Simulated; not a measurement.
# Ta4W: from a guess to a relaxed structure

The task: take a trial cell of Ta4W to zero force and stress.

Method: DFT PBE, scalar-relativistic, plane waves, PAW.

2 further runs of the same task are left out: 1 that didn't finish, 1 set aside as unsound or not needed.

### Step 1. The starting structure

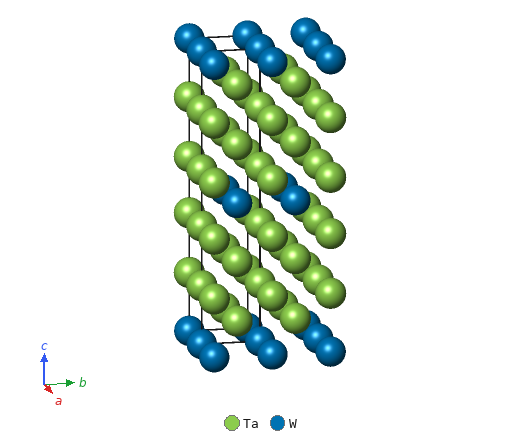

The starting structure, seen slightly off an axis (tantalum green, tungsten blue). 2×2×1 cells are drawn. Atoms on the faces are drawn again on the opposite ones. The cell drawn here is the conventional one.

Coordinates:

```xyz
5
Lattice="-1.6395 1.6395 8.2702 1.6395 -1.6395 8.2702 1.6395 1.6395 -8.2702" Properties=species:S:1:pos:R:3 pbc="T T T"
Ta    0.0000    0.0000    9.8612
Ta    0.0000    0.0000    3.3014
Ta    0.0000    0.0000   13.2390
Ta    0.0000    0.0000    6.6792
W     0.0000    0.0000    0.0000
```

The start is the relaxed end of an invented cell (made as: elements ordered on the sites of the W type, Ta/W on W (I4/mmm, No. 139)), taken up again for a closer look.

### Step 2. Probe: one point on a coarse mesh

File input.yaml:

```yaml
crystal:
  lattice:
    - [-1.6394818, 1.6394818, 8.2702159]
    - [1.6394818, -1.6394818, 8.2702159]
    - [1.6394818, 1.6394818, -8.2702159]
  atoms:
    - { symbol: Ta, position: [0.596189, 0.596189, 0.0] }
    - { symbol: Ta, position: [0.199596, 0.199596, 0.0] }
    - { symbol: Ta, position: [0.800404, 0.800404, 0.0] }
    - { symbol: Ta, position: [0.403811, 0.403811, 0.0] }
    - { symbol: W, position: [0.0, 0.0, 0.0] }
basis:
  ecutwfc: 420
kpoints:
  mp_grid: { grid: [8, 8, 8] }
hamiltonian:
  xc: pbe
scf:
  occupations: { method: gaussian, width: 0.1 }
  lower_state_search: "off"
output:
  forces: true
  stress: true
  eigenvalues: true
```

Launch:

```console
> dft run input.yaml --threads 1 --pin off --max-ram 3072MiB --backend cpu --events-out ev --progress --plain --runs-dir out
```

Output:

```text
[... 32 lines left out ...]
SCF 1 converged in 6 iterations: F = -50114.031825 eV  dr2 = 8.53e-9
SCF converged after 6 iterations
Free energy (F): -50114.031825 eV
Harris-Foulkes:  -50114.031825 eV  (|F-HF|=3.07e-9)
Internal energy: -50114.007304 eV  (E = F + TS)
E sigma→0 (E₀):  -50114.019565 eV
Entropy (-TS):   -0.024521 eV (-4.904 meV/atom)
Fermi energy:    18.958607 eV
--- Per-component energies (eV) ---
  E_band       = -517.332270
  E_kinetic    = 1912.235889
  E_local      = -2875.447035  (includes V_loc(G=0)·N_el)
  E_nonlocal   = 60.495599
  E_hartree    = 1008.422468
  E_xc         = -1140.218878
  E_vxc        = -1054.286126  (∫ρ·V_xc dr)
  E_paw        = -42149.205142  (= ΣΔE_a)
  E_vpaw       = -577.176393  (= ΣTr[D̂ρ^β])
  E_aug_tail   = 0.000518  (compensation charges beyond the density's cutoff)
  E_ewald      = -6930.290723
  E_smearing   = -0.024521  (= −TS)
  E_closure    = 0.000000  (closes the sum)
  Σ components = -50114.031825   (vs F -50114.031825, Δ=0.00e0)
--- Forces (eV/Å), atoms counted from 1 ---
  atom   1  Ta    -0.00000000    -0.00000000    -0.04686389
  atom   2  Ta    -0.00000000     0.00000000     0.01880337
  atom   3  Ta     0.00000000     0.00000000    -0.01880337
  atom   4  Ta     0.00000000     0.00000000     0.04686389
  atom   5  W      0.00000000    -0.00000000     0.00000000
  max |Σ_I F_I| component: 2.71e-19 eV/Å
--- Stress (GPa, compression-positive) ---
       -0.395789      -0.000000       0.000000
       -0.000000      -0.395789      -0.000000
        0.000000      -0.000000      -0.447289
  P = ⅓ Tr σ = -0.4130 GPa (-4.130 kbar)
--- Band table (eV; the first three rows and the last of 59) ---
  k-point 0: bands = ["-54.1371", "-48.1143", "-48.0789", "-48.0196", "-47.9469", "-18.4240", "-18.3624", "-18.3624", "-14.9265", "-14.7890", "-14.7890", "-14.7244", "-14.5941", "-14.5917", "-14.5917", "-14.3852", "-14.3852", "-14.1863", "-14.1579", "-14.1579", "10.9282", "13.8777", "14.0083", "15.2159", "15.4480", "15.6909", "15.7095", "18.9701", "19.0313", "19.1450", "19.1450", "19.3168", "19.7257", "19.7257", "19.7699", "19.7699", "20.9696", "21.5006", "22.6757", "22.6902"]
  k-point 1: bands = ["-54.1353", "-48.1017", "-48.0728", "-48.0201", "-47.9556", "-18.4251", "-18.3861", "-18.3817", "-14.9178", "-14.8680", "-14.8394", "-14.7583", "-14.6585", "-14.6265", "-14.4545", "-14.4082", "-14.3795", "-14.2340", "-14.1757", "-14.1662", "11.6059", "14.1976", "14.3062", "15.6387", "15.8489", "16.1128", "16.1193", "18.0225", "18.1432", "18.4714", "18.6290", "19.0273", "19.4374", "20.0046", "20.2494", "20.4389", "20.8792", "20.9836", "22.1790", "22.7051"]
  k-point 2: bands = ["-54.1312", "-48.0737", "-48.0588", "-48.0186", "-47.9757", "-18.4435", "-18.4345", "-18.4176", "-14.9593", "-14.9329", "-14.9297", "-14.8179", "-14.7089", "-14.5987", "-14.5671", "-14.4634", "-14.3335", "-14.2630", "-14.2266", "-14.1861", "13.2267", "15.2369", "15.2973", "16.5451", "16.7828", "16.8673", "17.1994", "17.4556", "17.4873", "17.5761", "17.6006", "17.9216", "18.0852", "18.1833", "18.7991", "22.0732", "22.1186", "22.3513", "22.5311", "22.5762"]
  k-point 58: bands = ["-54.1371", "-48.1119", "-48.0834", "-48.0169", "-47.9477", "-18.4241", "-18.3624", "-18.3624", "-14.8839", "-14.8464", "-14.7833", "-14.7833", "-14.6051", "-14.6051", "-14.4549", "-14.3747", "-14.3747", "-14.2462", "-14.1607", "-14.1607", "11.6612", "11.9212", "14.9476", "14.9764", "15.8638", "15.8831", "16.6942", "17.0730", "19.1132", "19.1132", "19.4399", "19.5263", "19.5263", "20.3444", "20.7251", "20.7251", "20.9280", "20.9280", "21.3523", "21.4323"]
```

Wall time 9 s (1 thread of Arm Neoverse V2, shared host); peak memory 0.43 GiB.

Read-out: pressure -0.4 GPa, largest force 0.05 eV/Å, gap on this mesh none (metal). The relaxation goes to the converged mesh at once.

### Step 3. Final relaxation

input.yaml, as its differences from that of step 2:

```diff
@@ -14,3 +14,3 @@
 kpoints:
-  mp_grid: { grid: [8, 8, 8] }
+  mp_grid: { grid: [16, 16, 16] }
 hamiltonian:
@@ -19,3 +19,2 @@
   occupations: { method: gaussian, width: 0.1 }
-  lower_state_search: "off"
 output:
@@ -24 +23,6 @@
   eigenvalues: true
+relax:
+  adjacent_minimum: "off"
+  f_tol: 0.01
+  max_steps: 80
+  cell: { stress_tol: 0.05 }
```

Launch:

```console
> dft run input.yaml --threads 1 --pin off --max-ram 3072MiB --backend cpu --events-out ev --progress --plain --runs-dir out
```

Output:

```text
Warning: RAYON_NUM_THREADS=1 ignored (pool sized by the plan → 1); use --threads N
basis.fft_grid_basis auto: the FFT boxes are laid along the combinations [[1, 0, 1], [0, 1, 1], [0, 0, 1]] of the cell's own vectors, 3.279, 3.279 and 8.589 Å long. The dense box has 24×24×60 points. Along the cell's own vectors, as sized, it would have 60×60×60, 6.25 times as many. Of the 16 symmetry operations that the crystal satisfies within crystal.symmetry.tolerance (time reversal apart; of a slab, those that keep its plane) the dense box along the cell's own vectors carries 16, and the one as laid loses 12 of those. basis.fft_grid_basis: typed keeps the cell's own vectors: state it where this run's energies or levels are differenced outside the engine with another run's, or held beside a run that keeps those vectors.
Engine: dft, aarch64-unknown-linux-gnu
Pseudopotentials: kind: paw
Pseudopotential: Ta, paw, valence charge 13, recommended cutoff 420 eV (normal), Ta.paw
Pseudopotential: W, paw, valence charge 14, recommended cutoff 420 eV (normal), W.paw
Functional definition: PBE
  parameter kappa = 0.804
  parameter beta = 0.06672455060314922
  exchange = pbe_x(kappa = kappa, mu = beta*pi^2/3)
  correlation = pbe_c(beta = beta)
Crystal: 5 atoms, lattice volume = 88.918 Å³
Basis set: ecut = 420 eV, 1775 PW (Γ), FFT grids on a1+a3, a2+a3, a3, exchange–correlation on 48×48×120 points (8 copies of the dense FFT grid, shifted against one another)
Bands: 40, of which v1, the nominal top of the filled ones, is band 33 counted from 1 (32 counted from 0)
Symmetry: 16 space group operations
Space group: I4/mmm (ITA 139), of the structure as read, at distance tolerance 4.5e-5 Å
k-points: 349 of 4096
Non-local potential: Ta, projectors of the file, l = 0: 3, l = 1: 2, l = 2: 2, l = 3: 1
Non-local potential: W, projectors of the file, l = 0: 3, l = 1: 2, l = 2: 2, l = 3: 1
PAW form: soft (Blöchl's): semilocal exchange-correlation on the pseudo side does not see the compensation charge
PAW one-centre angular grid: Ta, 590 points (default); XC on 64 Gauss nodes
PAW one-centre angular grid: W, 590 points (default); XC on 64 Gauss nodes
Initial density: superposition of atomic densities (neutral atoms: chi_scale 0, normalization atom), corrected by the library's trained network
Initial wavefunctions: pseudopotential atomic-orbital guess
Functional: x = pbe(κ = 0.804, μ = 0.2195149727645171), c = pbe(β = 0.06672455060314922)
SCF iter   1: F=—  HF=-50114.048419 eV  |F-HF|=—  |Δ(HF+E_count)|=         —  Δρ=8.02e-3  dr2=5.28e-1  ethr=1.77e-3  ⟨swp⟩=4.1  Hψ=52854  notcnv=0  defer=8
preconditioner: auto → Kerker (q_TF=auto, 2.596 Å⁻¹)  [metal: Δε(μ)=0.003 eV  Ē_g=4.447 eV  σ=0.100 eV  W_gap=0.01  n_scr=22 (ndim 8)  ℏωp=20.1 eV  f_vac=0.000  D(μ)=5.87/eV (n_scr^D=60)]
SCF iter   2: F=—  HF=-50114.028432 eV  |F-HF|=—  |Δ(HF+E_count)|=   2.00e-2  Δρ=4.11e-3  dr2=1.43e-1  ethr=8.00e-4  ⟨swp⟩=1.0  Hψ=16753  notcnv=0  defer=17
SCF iter   3: F=—  HF=-50114.021171 eV  |F-HF|=—  |Δ(HF+E_count)|=   7.26e-3  Δρ=5.48e-4  dr2=3.82e-4  ethr=2.17e-4  ⟨swp⟩=1.4  Hψ=13683  notcnv=0  defer=17
SCF iter   4: F=—  HF=-50114.021107 eV  |F-HF|=—  |Δ(HF+E_count)|=   6.41e-5  Δρ=8.75e-5  dr2=1.04e-5  ethr=5.78e-7  ⟨swp⟩=2.0  Hψ=17797  notcnv=0  defer=17
SCF iter   5: F=—  HF=-50114.021106 eV  |F-HF|=—  |Δ(HF+E_count)|=   6.26e-7  Δρ=1.55e-5  dr2=5.29e-7  ethr=1.58e-8  ⟨swp⟩=2.1  Hψ=18105  notcnv=0  defer=19
SCF iter   6: F=-50114.021106 eV  HF=-50114.021106 eV  |F-HF|=6.43e-9  |Δ(HF+E_count)|=   3.19e-8  Δρ=3.39e-6  dr2=1.20e-8  ethr=1.52e-10  ⟨swp⟩=9.6  Hψ=56496  notcnv=0
SCF 1 converged in 6 iterations: F = -50114.021106 eV  dr2 = 1.20e-8
relax step   1: F+E_penalty+E_count = -50114.02110631 eV  Δ(F+E_penalty+E_count) = +0.000e0 eV  max|allowed force component| = 4.028e-3 eV/Å  Δτ_max = 0.0000 Å  P = -0.024 GPa  Ω = 88.918 Å³  (6 SCF iters, dr2 threshold 1.00e-7 eV, accepted)
Initial density: handed on by an earlier stage of this run
Initial wavefunctions: pseudopotential atomic-orbital guess (no wavefunctions were taken with the density)
iter 1 solved again at ethr=3.23e-9 eV; its pass at ethr=3.10e-3 eV (dr2=2.13e-6 eV) is discarded
SCF iter   1: F=—  HF=-50114.021105 eV  |F-HF|=—  |Δ(HF+E_count)|=         —  Δρ=3.36e-6  dr2=1.14e-8  ethr=3.23e-9  ⟨swp⟩=4.1  Hψ=97125  notcnv=0
preconditioner: auto → Kerker (q_TF=auto, 2.596 Å⁻¹)  [metal: Δε(μ)=0.000 eV  Ē_g=4.449 eV  σ=0.100 eV  W_gap=0.00  n_scr=22 (ndim 8)  ℏωp=20.1 eV  f_vac=0.000  D(μ)=5.74/eV (n_scr^D=60)]
SCF iter   2: F=—  HF=-50114.021106 eV  |F-HF|=—  |Δ(HF+E_count)|=   1.22e-6  Δρ=2.12e-6  dr2=4.30e-9  ethr=1.73e-11  ⟨swp⟩=2.0  Hψ=23229  notcnv=0
SCF iter   3: F=—  HF=-50114.021106 eV  |F-HF|=—  |Δ(HF+E_count)|=  1.96e-10  Δρ=2.66e-7  dr2=7.81e-11  ethr=6.52e-12  ⟨swp⟩=2.1  Hψ=16378  notcnv=0
iter 4 did not close the SCF: its close was put off for the readings that it lacked (scf_convergence_deferred on its scf_iter line)
SCF iter   4: F=-50114.021106 eV  HF=-50114.021106 eV  |F-HF|=4.37e-11  |Δ(HF+E_count)|=  3.64e-11  Δρ=9.79e-8  dr2=9.82e-12  ethr=1.00e-12  ⟨swp⟩=1.0  Hψ=13960  notcnv=0
iter 5 did not close the SCF: its close was put off for the readings that it lacked (scf_convergence_deferred on its scf_iter line)
SCF iter   5: F=-50114.021106 eV  HF=-50114.021106 eV  |F-HF|=7.28e-12  |Δ(HF+E_count)|=  2.91e-11  Δρ=2.00e-8  dr2=9.71e-13  ethr=1.00e-12  ⟨swp⟩=1.0  Hψ=13960  notcnv=0
iter 6 did not close the SCF: its close was put off for the readings that it lacked (scf_convergence_deferred on its scf_iter line)
SCF iter   6: F=-50114.021106 eV  HF=-50114.021106 eV  |F-HF|=0.00e0  |Δ(HF+E_count)|=  1.46e-11  Δρ=2.66e-9  dr2=6.65e-15  ethr=1.00e-12  ⟨swp⟩=1.0  Hψ=13960  notcnv=0
iter 7 did not close the SCF: its close was put off for the readings that it lacked (scf_convergence_deferred on its scf_iter line)
SCF iter   7: F=-50114.021106 eV  HF=-50114.021106 eV  |F-HF|=7.28e-12  |Δ(HF+E_count)|=  7.28e-12  Δρ=1.03e-9  dr2=1.34e-15  ethr=1.00e-12  ⟨swp⟩=1.0  Hψ=13960  notcnv=0
SCF iter   8: F=-50114.021106 eV  HF=-50114.021106 eV  |F-HF|=7.28e-12  |Δ(HF+E_count)|=    0.00e0  Δρ=2.05e-10  dr2=5.92e-17  ethr=1.00e-12  ⟨swp⟩=1.2  Hψ=29453  notcnv=0
SCF 2 converged in 8 iterations: F = -50114.021106 eV  dr2 = 5.92e-17
relax step   2: F+E_penalty+E_count = -50114.02110632 eV  Δ(F+E_penalty+E_count) = -5.733e-9 eV  max|allowed force component| = 3.976e-3 eV/Å  Δτ_max = 0.0000 Å  P = -0.024 GPa  Ω = 88.918 Å³  stress off target by 4.69e-2 GPa  SCF on the basis re-selected at this cell (its energy is not comparable with the rows above)  (8 SCF iters)
basis re-selected at this cell: Δ(F+E_penalty+E_count) = -5.733e-9 eV, ΔP = -0.000 GPa vs the last step (what re-selecting the basis moved, of the pressure what is left beyond the Pulay correction that the steps carried, after the strain that the cell walked since its last selection, with what the two solves' SCF thresholds leave and, on support functions, any second-order correction that the steps lacked; it is no measure of the basis error at this ecutwfc). This SCF's stress stands 4.69e-2 GPa from its target on what of the cell is left free (relax.cell.stress_tol is 5.00e-2 GPa) and its largest allowed force component is 3.98e-3 eV/Å (relax.f_tol is 1.00e-2 eV/Å): within both
SCF converged after 8 iterations
Free energy (F): -50114.021106 eV
Harris-Foulkes:  -50114.021106 eV  (|F-HF|=7.28e-12)
Internal energy: -50113.992397 eV  (E = F + TS)
E sigma→0 (E₀):  -50114.006752 eV
Entropy (-TS):   -0.028709 eV (-5.742 meV/atom)
Fermi energy:    18.951031 eV
--- Per-component energies (eV) ---
  E_band       = -517.880586
  E_kinetic    = 1912.141963
  E_local      = -2874.522642  (includes V_loc(G=0)·N_el)
  E_nonlocal   = 60.228657
  E_hartree    = 1007.829492
  E_xc         = -1140.237616
  E_vxc        = -1054.297885  (∫ρ·V_xc dr)
  E_paw        = -42149.142046  (= ΣΔE_a)
  E_vpaw       = -577.090180  (= ΣTr[D̂ρ^β])
  E_aug_tail   = 0.000517  (compensation charges beyond the density's cutoff)
  E_ewald      = -6930.290723
  E_smearing   = -0.028709  (= −TS)
  E_closure    = -0.000000  (closes the sum)
  Σ components = -50114.021106   (vs F -50114.021106, Δ=0.00e0)
--- Forces (eV/Å), atoms counted from 1 ---
  atom   1  Ta    -0.00000000     0.00000000     0.00397630
  atom   2  Ta    -0.00000000     0.00000000     0.00189779
  atom   3  Ta     0.00000000     0.00000000    -0.00189779
  atom   4  Ta     0.00000000     0.00000000    -0.00397630
  atom   5  W      0.00000000     0.00000000     0.00000000
  max |Σ_I F_I| component: 1.67e-18 eV/Å
--- Stress (GPa, compression-positive) ---
       -0.046873      -0.000000       0.000000
       -0.000000      -0.046873      -0.000000
        0.000000      -0.000000       0.022616
  P = ⅓ Tr σ = -0.0237 GPa (-0.237 kbar)
--- Band table (eV; the first three rows and the last of 349) ---
  k-point 0: bands = ["-54.1581", "-48.1250", "-48.0895", "-48.0304", "-47.9577", "-18.4417", "-18.3830", "-18.3830", "-14.9391", "-14.7964", "-14.7964", "-14.7369", "-14.6070", "-14.5996", "-14.5996", "-14.3932", "-14.3932", "-14.1995", "-14.1656", "-14.1656", "10.9273", "13.8739", "14.0114", "15.2104", "15.4417", "15.6902", "15.7123", "18.9680", "19.0316", "19.1341", "19.1341", "19.3063", "19.7213", "19.7213", "19.7641", "19.7641", "20.9633", "21.4979", "22.6725", "22.6810"]
  k-point 1: bands = ["-54.1577", "-48.1216", "-48.0880", "-48.0305", "-47.9599", "-18.4422", "-18.3892", "-18.3879", "-14.9337", "-14.8271", "-14.8095", "-14.7107", "-14.7028", "-14.6086", "-14.5079", "-14.3992", "-14.3925", "-14.1943", "-14.1916", "-14.1677", "11.1024", "13.9518", "14.0833", "15.3176", "15.5463", "15.8001", "15.8163", "18.5125", "18.6110", "19.0071", "19.0221", "19.2855", "19.6326", "19.7208", "20.0920", "20.2234", "21.5538", "21.8116", "21.8886", "22.0419"]
  k-point 2: bands = ["-54.1564", "-48.1124", "-48.0835", "-48.0308", "-47.9663", "-18.4428", "-18.4067", "-18.4024", "-14.9296", "-14.8782", "-14.8467", "-14.7694", "-14.6670", "-14.6343", "-14.4639", "-14.4161", "-14.3896", "-14.2426", "-14.1878", "-14.1739", "11.6048", "14.1936", "14.3087", "15.6328", "15.8428", "16.1118", "16.1219", "18.0179", "18.1407", "18.4602", "18.6231", "19.0213", "19.4335", "19.9979", "20.2454", "20.4352", "20.8751", "20.9778", "22.1701", "22.7020"]
  k-point 348: bands = ["-54.1581", "-48.1225", "-48.0940", "-48.0276", "-47.9584", "-18.4419", "-18.3830", "-18.3830", "-14.8966", "-14.8589", "-14.7907", "-14.7907", "-14.6129", "-14.6129", "-14.4676", "-14.3827", "-14.3827", "-14.2594", "-14.1684", "-14.1684", "11.6573", "11.9241", "14.9448", "14.9716", "15.8607", "15.8838", "16.6916", "17.0754", "19.1027", "19.1027", "19.4278", "19.5212", "19.5212", "20.3419", "20.7211", "20.7211", "20.9208", "20.9208", "21.3477", "21.4325"]
--- Relaxed structure (1 steps of the walk, 1 accepted, 1 SCFs on fresh bases) ---
  F+E_penalty+E_count = -50114.02110632 eV   max|allowed force component| = 3.976e-3 eV/Å   (the final SCF, on the basis selected at the relaxed cell)
  cell:  # Å, volume = 88.9181 Å³
    - [-1.6394818, 1.6394818, 8.2702159]
    - [1.6394818, -1.6394818, 8.2702159]
    - [1.6394818, 1.6394818, -8.2702159]
  atoms:
    - { symbol: Ta, position: [0.596189, 0.596189, 0.0] }
    - { symbol: Ta, position: [0.19959600000000002, 0.19959600000000002, 0.0] }
    - { symbol: Ta, position: [0.8004040000000001, 0.8004040000000001, 0.0] }
    - { symbol: Ta, position: [0.40381100000000003, 0.40381100000000003, 0.0] }
    - { symbol: W, position: [0.0, 0.0, 0.0] }
```

Run time: 2.2 min. Hardware: 1 thread of Arm Neoverse V2, shared host; peak memory 1 GiB.

Relaxation path:

| step | energy from step 1 (eV/cell) | largest force component (eV/Å) | pressure (GPa) | volume (Å³) |
| --- | --- | --- | --- | --- |
| 1 | 0.0000 | 0.0040 | -0.02 | 88.92 |
| 2 | 0.0000 | 0.0040 | -0.02 | 88.92 |

Step 1 is the start. Step 2 repeats the geometry before it on a plane-wave basis chosen anew for that cell, so its energy need not be comparable with the rows above.

Lengths and angles in the start's conventional setting:

|  | before | after | change |
| --- | --- | --- | --- |
| a (Å) | 3.279 | 3.279 | 0.0 % |
| b (Å) | 3.279 | 3.279 | 0.0 % |
| c (Å) | 16.540 | 16.540 | 0.0 % |
| volume (Å³/atom) | 17.78 | 17.78 | 0.0 % |
| shortest distance (Å) | 2.812 | 2.812 | 0.0 % |
| space group (0.01 Å) | I4/mmm | I4/mmm | same |

The run keeps the 16 symmetry operations of the start, so it could not have lowered the symmetry.

(Part 1 of 2 ends here.)
